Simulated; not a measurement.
# Zr on the C site in C: how the atoms around it move

Zr on the C site in C, a crystal with space group Fd3̄m: charge state −1, in a supercell of 128 atoms whose total spin moment was set to 1 μB. The atoms were relaxed with PBEsol.

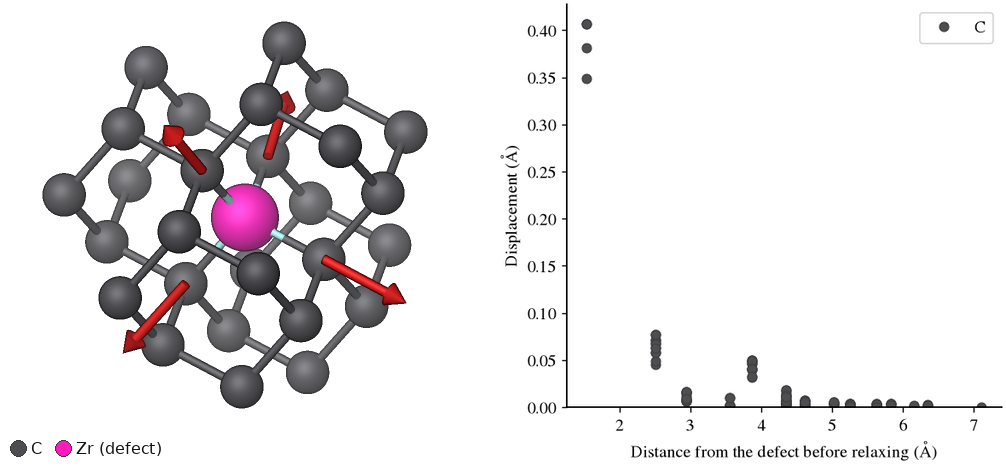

Left: the surroundings of the defect before relaxing, with arrows 4 times as long as the displacements. Right: how far each other atom moves.

The nearest neighbours of the Zr atom are four C. Their distance from it grows from 1.54 to 1.93 Å on average. The largest displacement of another atom is 0.41 Å; beyond 5.0 Å, half the shortest distance between a defect and its periodic image, no atom moves by more than 0.01 Å.

Measured cost: 3.7 min on 4 threads of Arm Neoverse V2, shared host (relaxation of atoms, PBEsol, spin-polarised, ZrC127, 128 atoms, charge -1, k-mesh 1×1×1, cutoff 420 eV).
